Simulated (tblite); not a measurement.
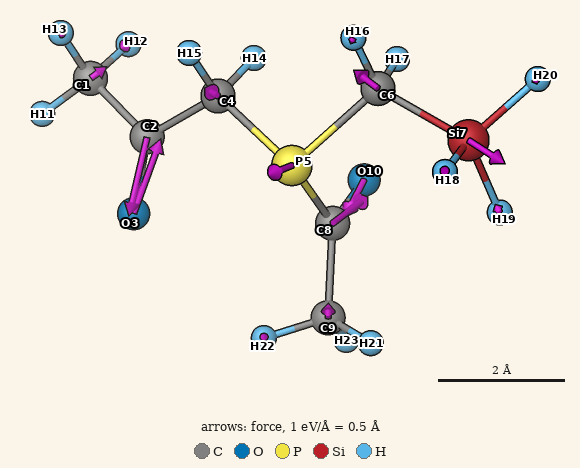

Starting geometry of C6H13O2PSi with the computed forces as purple arrows. Style: ball-and-stick. Shown at a tilt.

Theory: tblite, GFN2-xTB geometry optimisation, gas phase. 

What follows when this structure is relaxed?

Answer. It isn't relaxed: the largest force vector, on C2, is 2.63 eV/Å. The final displacements have little in common with the starting forces (cosine between the two patterns 0.11). H18 moves most after the best rigid fit: 0.60 Å. Largest moves by element: H 0.60 Å, O 0.35 Å, C 0.28 Å, Si 0.25 Å, P 0.19 Å. Among the contacts that change: C6–Si7 1.853 → 1.903 Å, P5–C8 1.837 → 1.885 Å, C2–O3 1.241 → 1.208 Å, C8–O10 1.232 → 1.203 Å. Among the angles between lasting bonds that change: C2–C4–P5 118.1° → 104.4°, C6–P5–C8 101.1° → 95.3°, P5–C8–C9 119.7° → 113.9°. Among other motions, groups turn about C8–C9 by about 20°. Over 114 geometry steps the energy falls by 37.3 kJ/mol.

Time and hardware: the GFN2-xTB geometry optimisation behind this (23 atoms in its input) needed 4.3 s on one thread of Intel Xeon at 2.5 GHz, with a peak memory of 0.18 GiB. The host was shared, so the time is rough.
